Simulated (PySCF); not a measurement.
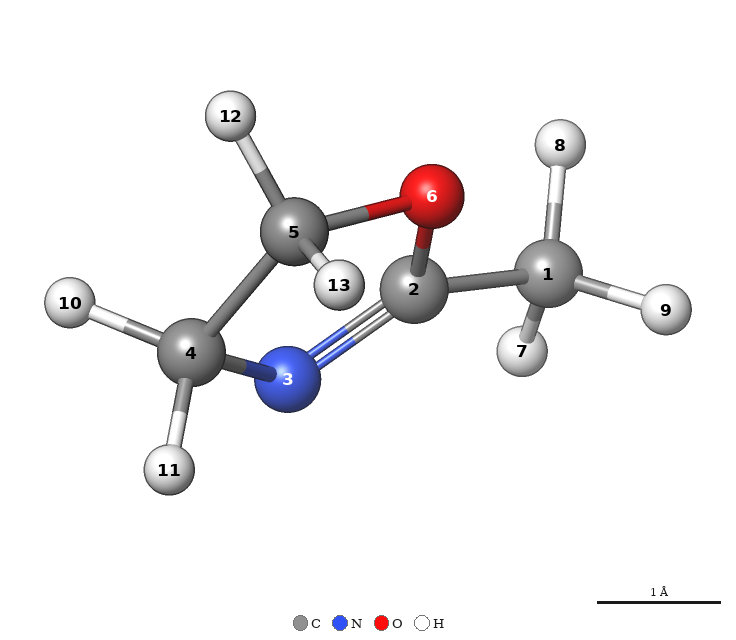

Atoms carry their numbers in the input. The geometry was computed by an optimisation with PBE0-D3(BJ)/def2-SVP. No frequency run is at hand to confirm it as a minimum.

Estimate the angles C1–C2–N3, C1–C2–O6, C2–C1–H7, C2–C1–H8, C2–N3–C4, C2–O6–C5, N3–C4–H10, C4–C5–O6, C4–C5–H12, C4–C5–H13, C5–C4–H10, C5–C4–H11.

```tsv
angle	degrees
C1–C2–N3	126.7
C1–C2–O6	115.1
C2–C1–H7	109.6
C2–C1–H8	110.0
C2–N3–C4	106.7
C2–O6–C5	106.5
N3–C4–H10	109.9
C4–C5–O6	103.6
C4–C5–H12	113.8
C4–C5–H13	113.4
C5–C4–H10	112.6
C5–C4–H11	112.6
```

Timing: the PBE0-D3(BJ)/def2-SVP geometry optimisation behind this (13 atoms in its input) took 34 s (wall time) on one thread (processor not recorded).
